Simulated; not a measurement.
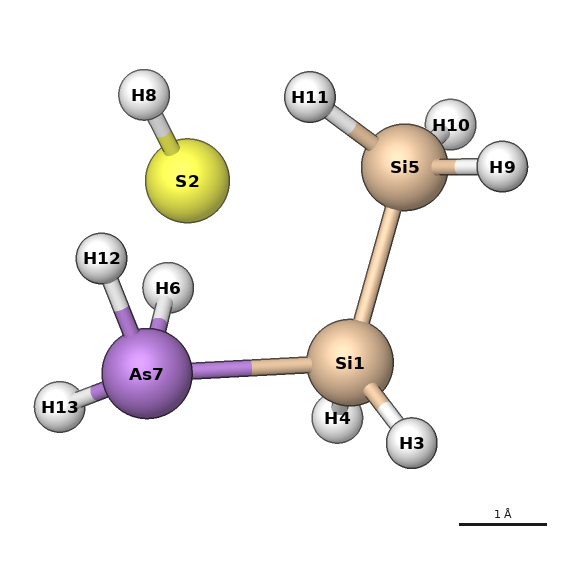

Figure made from data computed with an electronic-structure code.

Numbered structure. Geometry: start.

What is the geometry at Si5?

Si5 has 4 neighbours (Si1 at 2.35, H9 at 1.51, H10 at 1.49, H11 at 1.49 Å); the arrangement is tetrahedral.

What is the geometry at Si1?

Si1 has 4 neighbours (H3 at 1.50, H4 at 1.49, Si5 at 2.35, As7 at 2.48 Å); the arrangement is tetrahedral.

Cost: the PBE0-D4/def2-SVP run behind this (13 atoms in its input) needed 65 s of wall time on 8 threads of Arm Neoverse V2. The host was shared, so the time is rough. The program was a development build.
